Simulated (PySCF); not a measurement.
**Geometry relaxation of GaPH6**

GaPH6, computed with PBE0-D3(BJ)/def2-TZVPD geometry optimisation, gas phase (PySCF 2.14.0).

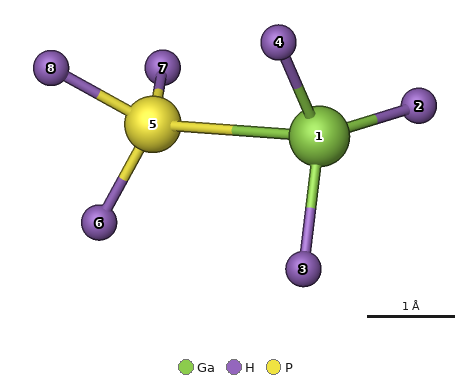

Fig. 1: The starting structure (ball-and-stick view, seen at a tilt; atoms are numbered from 1 in the order of the input). Sticks mark near contacts.

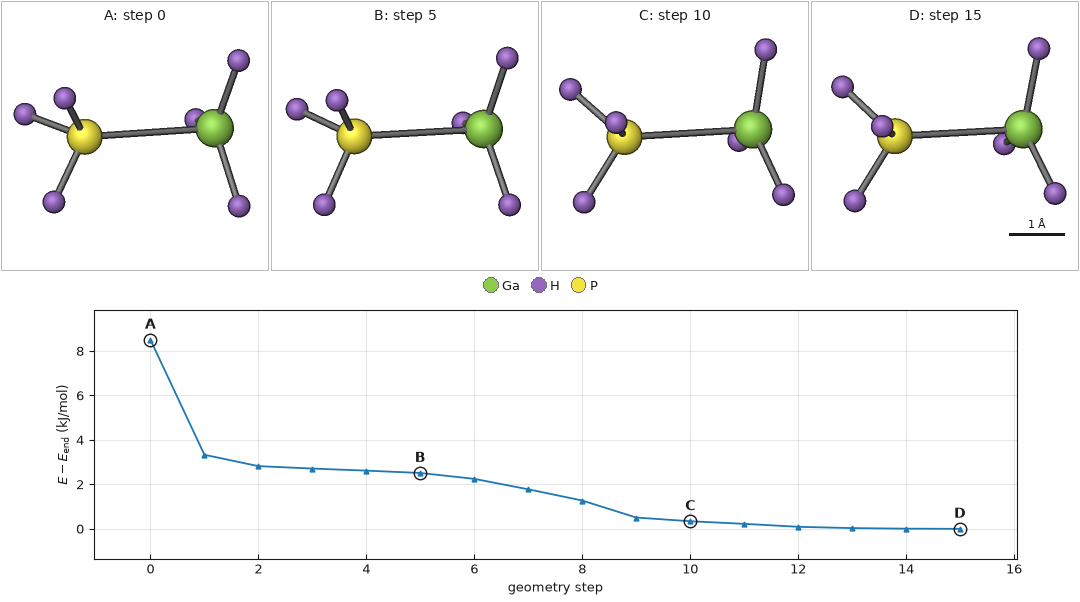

Fig. 2: Frames of the relaxation (ball-and-stick view, seen at a tilt) above the curves, on which the letters mark them (steps are counted from 0).

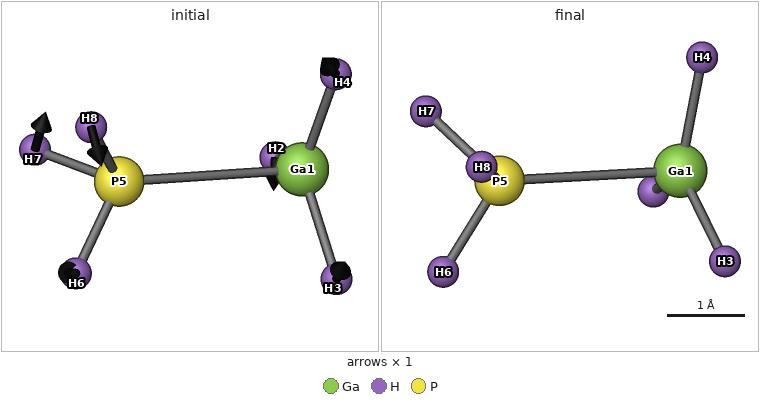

Fig. 3: Before (left) and after (right) the relaxation, at one scale (ball-and-stick view, seen at a tilt). The black arrows give the displacements, at true length. The largest move after the best rigid fit is that of H8, 0.59 Å. Largest moves by element: H 0.59 Å, Ga 0.03 Å, P 0.01 Å. Among the contacts that change: Ga1–H4 1.531 → 1.577 Å, P5–H8 1.384 → 1.410 Å, P5–H6 1.386 → 1.410 Å, Ga1–H2 1.555 → 1.577 Å. Among the angles that change: H7–P5–H8 94.5° → 98.2°, Ga1–P5–H7 122.8° → 119.1°, H6–P5–H7 95.2° → 98.2°. After 15 geometry steps the energy has fallen by 8.51 kJ/mol. Largest force component: 0.63 eV/Å at the start, 0.0071 eV/Å at the end. (Atoms are counted from 1 in the order of the input.)

The input that produced these results follows, with the program's output.

Input
```
{"job": {"xc": "PBE0", "basis": "def2-TZVPD", "d3": "d3bj", "grid": 2, "kind": "geom", "shake": 0.01}, "charge": 0, "multiplicity": 1, "parts": [{"atoms": "0-3", "charge": 0, "multiplicity": 1}, {"atoms": "4-7", "charge": 0, "multiplicity": 1}]}
Ga    -0.055506     0.121866     0.361774
H      0.443753     1.469646    -0.230482
H     -1.418959    -0.431525    -0.200823
H      0.978483    -0.835042     0.961302
P     -1.004219     1.065248     2.524911
H     -2.365760     1.219908     2.731443
H     -0.658266     2.322298     3.016659
H     -0.755514     0.410684     3.718801
```

The first line tells a small driver script what to run in PySCF; the rest is the geometry in Å.

Run as:
```bash
OMP_NUM_THREADS=1 python <driver script> task.json out
```

The program's output
```
step   0  E = -2269.40130487  max force = 0.012285
step   1  E = -2269.40327629  max force = 0.002831
step   2  E = -2269.40347074  max force = 0.001112
step   3  E = -2269.40351250  max force = 0.000649
step   4  E = -2269.40354795  max force = 0.000554
step   5  E = -2269.40358803  max force = 0.000889
step   6  E = -2269.40368888  max force = 0.002235
step   7  E = -2269.40386797  max force = 0.004294
step   8  E = -2269.40406004  max force = 0.004325
step   9  E = -2269.40435144  max force = 0.001753
step  10  E = -2269.40441540  max force = 0.000713
step  11  E = -2269.40445935  max force = 0.000814
step  12  E = -2269.40451047  max force = 0.000996
step  13  E = -2269.40453272  max force = 0.000915
step  14  E = -2269.40454256  max force = 0.000503
step  15  E = -2269.40454524  max force = 0.000137
optimisation converged
```

Trajectory as extended XYZ (Å, eV, eV/Å), 16 frames, from step=0 to step=15
```
8
Properties=species:S:1:pos:R:3:forces:R:3 step=0 energy=-61753.55494
Ga   -0.0555    0.1219    0.3618   -0.4942   0.2028  -0.2959
H     0.4437    1.4696   -0.2305    0.1022   0.3015  -0.1001
H    -1.4190   -0.4315   -0.2008   -0.0172  -0.0587   0.0442
H     0.9785   -0.8350    0.9613    0.3847  -0.4111   0.3120
P    -1.0042    1.0653    2.5249    0.2650   0.0115  -0.2954
H    -2.3658    1.2199    2.7314   -0.6317  -0.0134  -0.0944
H    -0.6583    2.3223    3.0167    0.2316   0.4388  -0.0518
H    -0.7555    0.4107    3.7188    0.1597  -0.4715   0.4814
8
Properties=species:S:1:pos:R:3:forces:R:3 step=1 energy=-61753.60859
Ga   -0.0783    0.0758    0.3051    0.0882  -0.0203   0.0402
H     0.3937    1.4808   -0.2630   -0.0536  -0.1344   0.0767
H    -1.4469   -0.5250   -0.2129    0.0772   0.0216   0.0407
H     1.0095   -0.9099    0.9115   -0.0974   0.1029  -0.0940
P    -0.9527    0.9185    2.5583   -0.1248   0.1456   0.1241
H    -2.3507    1.0855    2.7134    0.1213  -0.0178  -0.0166
H    -0.5652    2.2048    3.0061   -0.0061  -0.1101  -0.0419
H    -0.7108    0.2209    3.7664   -0.0047   0.0125  -0.1291
8
Properties=species:S:1:pos:R:3:forces:R:3 step=2 energy=-61753.61388
Ga   -0.0780    0.0750    0.3104    0.0225  -0.0203   0.0572
H     0.3869    1.4740   -0.2464   -0.0120  -0.0001   0.0030
H    -1.4405   -0.5285   -0.2007   -0.0010  -0.0085   0.0017
H     1.0085   -0.9029    0.9025   -0.0020   0.0134  -0.0238
P    -0.9560    0.9239    2.5542   -0.0404   0.0511  -0.0097
H    -2.3483    1.0913    2.7104    0.0089   0.0028  -0.0044
H    -0.5612    2.2016    3.0039    0.0170  -0.0113  -0.0015
H    -0.7129    0.2171    3.7505    0.0070  -0.0271  -0.0226
8
Properties=species:S:1:pos:R:3:forces:R:3 step=3 energy=-61753.61501
Ga   -0.0776    0.0737    0.3161   -0.0089  -0.0066   0.0334
H     0.3796    1.4733   -0.2405   -0.0017   0.0231  -0.0143
H    -1.4380   -0.5341   -0.1938   -0.0087  -0.0132  -0.0025
H     1.0135   -0.8999    0.8991    0.0202  -0.0067   0.0029
P    -0.9590    0.9284    2.5511   -0.0061   0.0107  -0.0327
H    -2.3496    1.0997    2.7080   -0.0113   0.0110   0.0002
H    -0.5543    2.2002    3.0054    0.0153   0.0044   0.0097
H    -0.7160    0.2101    3.7395    0.0013  -0.0226   0.0032
8
Properties=species:S:1:pos:R:3:forces:R:3 step=4 energy=-61753.61598
Ga   -0.0776    0.0726    0.3231   -0.0245   0.0124  -0.0044
H     0.3677    1.4744   -0.2394    0.0001   0.0168  -0.0184
H    -1.4349   -0.5452   -0.1850   -0.0039  -0.0134  -0.0006
H     1.0227   -0.8933    0.8992    0.0230  -0.0077   0.0195
P    -0.9627    0.9337    2.5467    0.0202  -0.0242  -0.0285
H    -2.3514    1.1153    2.7042   -0.0146   0.0172   0.0025
H    -0.5415    2.1962    3.0109    0.0095   0.0075   0.0158
H    -0.7237    0.1978    3.7251   -0.0098  -0.0086   0.0142
8
Properties=species:S:1:pos:R:3:forces:R:3 step=5 energy=-61753.61707
Ga   -0.0785    0.0724    0.3295   -0.0258   0.0255  -0.0425
H     0.3503    1.4756   -0.2460   -0.0024   0.0013  -0.0156
H    -1.4301   -0.5635   -0.1739    0.0036  -0.0115   0.0039
H     1.0353   -0.8795    0.9042    0.0162   0.0003   0.0270
P    -0.9661    0.9389    2.5417    0.0346  -0.0457  -0.0074
H    -2.3521    1.1406    2.6989   -0.0089   0.0203   0.0016
H    -0.5213    2.1870    3.0226    0.0037   0.0037   0.0164
H    -0.7389    0.1798    3.7081   -0.0209   0.0062   0.0164
8
Properties=species:S:1:pos:R:3:forces:R:3 step=6 energy=-61753.61981
Ga   -0.0814    0.0740    0.3409   -0.0146   0.0421  -0.1149
H     0.3018    1.4763   -0.2745   -0.0092  -0.0296  -0.0052
H    -1.4147   -0.6165   -0.1441    0.0166  -0.0047   0.0154
H     1.0683   -0.8333    0.9216   -0.0014   0.0180   0.0340
P    -0.9720    0.9500    2.5307    0.0489  -0.0765   0.0442
H    -2.3484    1.2137    2.6842    0.0048   0.0222  -0.0036
H    -0.4653    2.1546    3.0601   -0.0055  -0.0052   0.0124
H    -0.7898    0.1327    3.6660   -0.0396   0.0337   0.0178
8
Properties=species:S:1:pos:R:3:forces:R:3 step=7 energy=-61753.62469
Ga   -0.0871    0.0792    0.3565    0.0254   0.0606  -0.2208
H     0.1976    1.4679   -0.3458   -0.0144  -0.0709   0.0150
H    -1.3752   -0.7273   -0.0751    0.0274   0.0132   0.0363
H     1.1334   -0.7229    0.9563   -0.0319   0.0380   0.0349
P    -0.9775    0.9701    2.5127    0.0418  -0.1159   0.1279
H    -2.3220    1.3723    2.6549    0.0241   0.0149  -0.0135
H    -0.3543    2.0654    3.1468   -0.0167  -0.0160  -0.0030
H    -0.9164    0.0467    3.5787   -0.0558   0.0760   0.0233
8
Properties=species:S:1:pos:R:3:forces:R:3 step=8 energy=-61753.62991
Ga   -0.0894    0.0844    0.3568    0.0594   0.0543  -0.2224
H     0.1264    1.4537   -0.4062   -0.0161  -0.0796   0.0318
H    -1.3425   -0.8008   -0.0216    0.0252   0.0240   0.0385
H     1.1743   -0.6364    0.9762   -0.0465   0.0374   0.0174
P    -0.9764    0.9786    2.5061    0.0105  -0.1089   0.1514
H    -2.2875    1.4838    2.6369    0.0318   0.0059  -0.0175
H    -0.2847    1.9860    3.2121   -0.0200  -0.0171  -0.0180
H    -1.0217    0.0021    3.5248   -0.0442   0.0840   0.0187
8
Properties=species:S:1:pos:R:3:forces:R:3 step=9 energy=-61753.63784
Ga   -0.0879    0.0898    0.3363    0.0763   0.0008  -0.0623
H     0.0670    1.4340   -0.4752   -0.0217  -0.0338   0.0393
H    -1.3092   -0.8603    0.0257    0.0079   0.0155   0.0093
H     1.2047   -0.5504    0.9874   -0.0367   0.0158  -0.0272
P    -0.9713    0.9720    2.5113   -0.0377  -0.0269   0.0901
H    -2.2401    1.5811    2.6225    0.0273   0.0008  -0.0164
H    -0.2295    1.9014    3.2717   -0.0084  -0.0104  -0.0277
H    -1.1351   -0.0161    3.5053   -0.0069   0.0383  -0.0052
8
Properties=species:S:1:pos:R:3:forces:R:3 step=10 energy=-61753.63958
Ga   -0.0843    0.0869    0.3276    0.0367  -0.0239   0.0108
H     0.0769    1.4390   -0.4623   -0.0171   0.0104   0.0180
H    -1.3153   -0.8463    0.0110   -0.0009   0.0006  -0.0017
H     1.1997   -0.5688    0.9744   -0.0107   0.0050  -0.0232
P    -0.9707    0.9623    2.5192   -0.0208  -0.0015   0.0232
H    -2.2445    1.5609    2.6209    0.0112   0.0040  -0.0155
H    -0.2405    1.9182    3.2562    0.0052  -0.0019  -0.0115
H    -1.1227   -0.0008    3.5378   -0.0036   0.0072  -0.0001
8
Properties=species:S:1:pos:R:3:forces:R:3 step=11 energy=-61753.64078
Ga   -0.0818    0.0828    0.3251   -0.0010  -0.0277   0.0419
H     0.0562    1.4410   -0.4545   -0.0086   0.0349  -0.0011
H    -1.3084   -0.8575    0.0156   -0.0053  -0.0061  -0.0082
H     1.2102   -0.5626    0.9600    0.0133  -0.0060  -0.0131
P    -0.9697    0.9574    2.5231    0.0005   0.0025  -0.0204
H    -2.2323    1.5799    2.6108   -0.0066   0.0043  -0.0121
H    -0.2296    1.9059    3.2586    0.0128   0.0044   0.0001
H    -1.1461    0.0045    3.5464   -0.0051  -0.0064   0.0128
8
Properties=species:S:1:pos:R:3:forces:R:3 step=12 energy=-61753.64217
Ga   -0.0789    0.0743    0.3256   -0.0454  -0.0122   0.0512
H     0.0212    1.4490   -0.4310    0.0039   0.0367  -0.0137
H    -1.2995   -0.8745    0.0190   -0.0045  -0.0094  -0.0109
H     1.2290   -0.5606    0.9313    0.0306  -0.0098   0.0007
P    -0.9677    0.9497    2.5287    0.0286  -0.0053  -0.0488
H    -2.2137    1.6062    2.5906   -0.0179   0.0030  -0.0080
H    -0.2120    1.8905    3.2576    0.0121   0.0064   0.0098
H    -1.1796    0.0168    3.5632   -0.0074  -0.0092   0.0198
8
Properties=species:S:1:pos:R:3:forces:R:3 step=13 energy=-61753.64278
Ga   -0.0794    0.0692    0.3288   -0.0470   0.0016   0.0349
H    -0.0022    1.4553   -0.4141    0.0084   0.0163  -0.0102
H    -1.2947   -0.8868    0.0210    0.0005  -0.0049  -0.0079
H     1.2416   -0.5588    0.9133    0.0213  -0.0034   0.0027
P    -0.9653    0.9451    2.5309    0.0299  -0.0115  -0.0332
H    -2.2010    1.6224    2.5752   -0.0114   0.0007  -0.0056
H    -0.1991    1.8799    3.2571    0.0040   0.0037   0.0071
H    -1.2012    0.0251    3.5727   -0.0057  -0.0026   0.0122
8
Properties=species:S:1:pos:R:3:forces:R:3 step=14 energy=-61753.64304
Ga   -0.0818    0.0669    0.3324   -0.0259   0.0070   0.0125
H    -0.0124    1.4595   -0.4030    0.0070  -0.0020  -0.0027
H    -1.2940   -0.8919    0.0200    0.0031   0.0002  -0.0027
H     1.2469   -0.5592    0.9041    0.0055   0.0029   0.0007
P    -0.9627    0.9420    2.5318    0.0164  -0.0107  -0.0064
H    -2.1949    1.6270    2.5651   -0.0014  -0.0008  -0.0034
H    -0.1929    1.8765    3.2551   -0.0023   0.0006   0.0007
H    -1.2096    0.0307    3.5795   -0.0022   0.0028   0.0013
8
Properties=species:S:1:pos:R:3:forces:R:3 step=15 energy=-61753.64312
Ga   -0.0839    0.0668    0.3344   -0.0071   0.0047   0.0006
H    -0.0126    1.4608   -0.3994    0.0031  -0.0061   0.0009
H    -1.2954   -0.8917    0.0185    0.0021   0.0016   0.0001
H     1.2467   -0.5599    0.9022   -0.0015   0.0035  -0.0007
P    -0.9610    0.9403    2.5320    0.0042  -0.0050   0.0054
H    -2.1939    1.6246    2.5614    0.0022  -0.0008  -0.0017
H    -0.1924    1.8778    3.2530   -0.0028  -0.0006  -0.0019
H    -1.2089    0.0328    3.5828   -0.0002   0.0028  -0.0027
```

Results in brief

- outcome: converged
- total energy: −2269.404545 hartree
- dipole moment: 3.89 D
- point group: C3v
- hardware: 1 CPU thread, shared host
- wall time: 90 s
- peak memory: 0.61 GiB

Hardware: one thread of Arm Neoverse V2. The machine was shared with other jobs.
